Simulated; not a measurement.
# Distances in Li₈Ca₄NiSi₃₄O₇₇ glass

A Li₈Ca₄NiSi₃₄O₇₇ glass at 2.53 g/cm³. The cell comes from a melt at 4000 K, run with the pair potential of Pedone and co-workers (2006) and cooled to 300 K at 10 K/ps. After that the atoms were relaxed with PBE in the fixed cell. g(r) compares the number of pairs at each distance with that of a uniform spread of atoms, here smoothed by 0.09 Å. Other pairs aren't drawn.

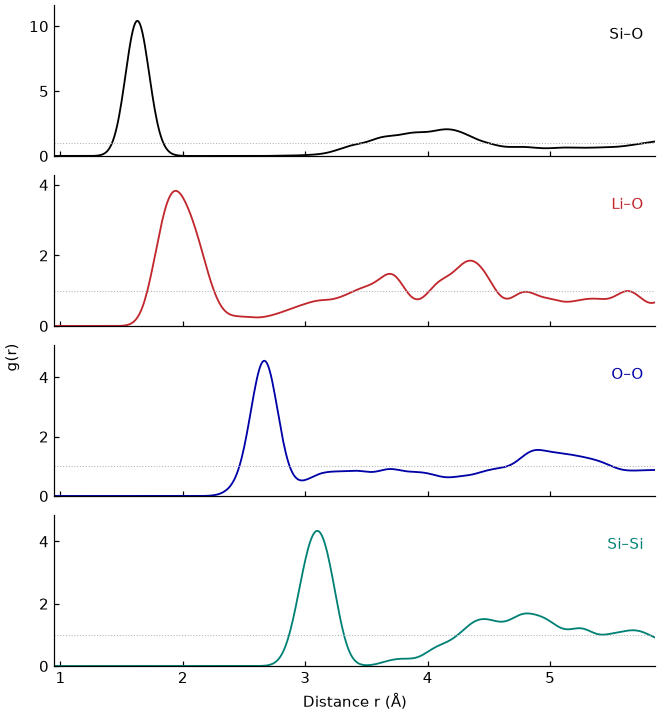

The Si–O bonds average 1.64 Å, with a spread of 0.04 Å, and no Si–O pair lies between 1.79 and 2.86 Å, so neighbours can be counted without a choice of cutoff: 4.03 for each Si atom on average. The first O–O peak is at 2.67 Å, 1.63 times the bond length; in a regular tetrahedron the edge is 1.63 times the distance from the centre to a corner. g(r) of Li–O peaks at 1.9 Å. Counted to 2.6 Å, a Li atom has 4.0 O neighbours on average, and 0.1 Å less or more makes that 3.9 or 4.1. The curves end at 5.9 Å, half the width of the periodic box.

Values given without a source come from calculations.

Cost of the run (relaxation of atoms, PBE, spin-polarised, Li8Ca4Si34NiO77, 124 atoms, k-mesh 1×1×1, cutoff 420 eV): 9.9 min of wall time on 4 threads of Arm Neoverse V1, shared host.
